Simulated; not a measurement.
# Neighbours in Al₃GaAs₄, shell by shell

Al₃GaAs₄ in the cubic space group P4̄3m, with a = 5.674 Å. This is the relaxed structure, by r²SCAN.

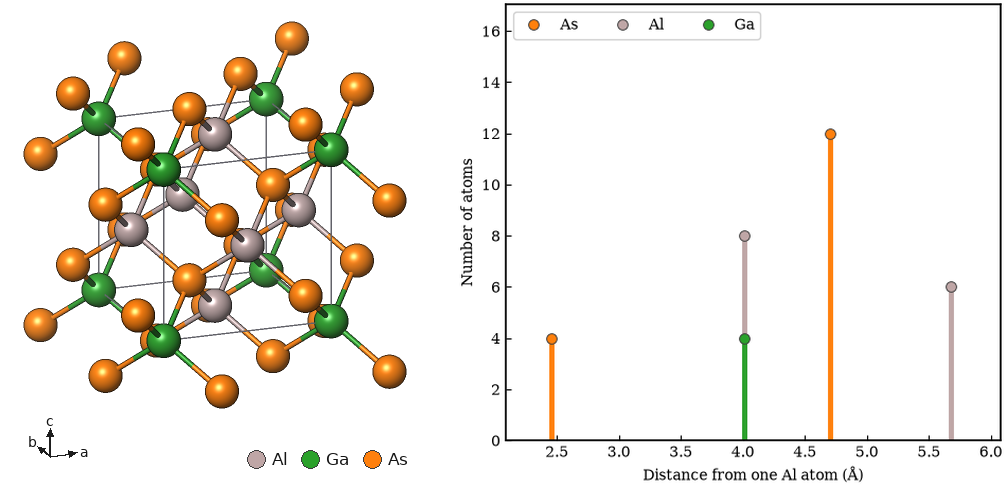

Counting outward from one Al, the atoms come in shells: 4 As at 2.46 Å, 8 Al at 4.01 Å, 4 Ga at 4.01 Å and 12 As at 4.71 Å. A pair distribution function has its peaks at these distances, each broadened by the atoms' motion. The nearest other Al atoms lie 4.01 Å away, 1.63 times as far as the first shell.

| distance (Å) | element | atoms |
| --- | --- | --- |
| 2.456 | As | 4 |
| 4.012 | Al | 8 |
| 4.012 | Ga | 4 |
| 4.705 | As | 12 |
| 5.674 | Al | 6 |

The structure was constructed for the calculation and doesn't come from an experiment.

Cost of the run (cell relaxation, r2SCAN, Al3GaAs4, 8 atoms, k-mesh 4×4×4, cutoff 500 eV): 22 s of wall time on 4 threads of Arm Neoverse V1, shared host.
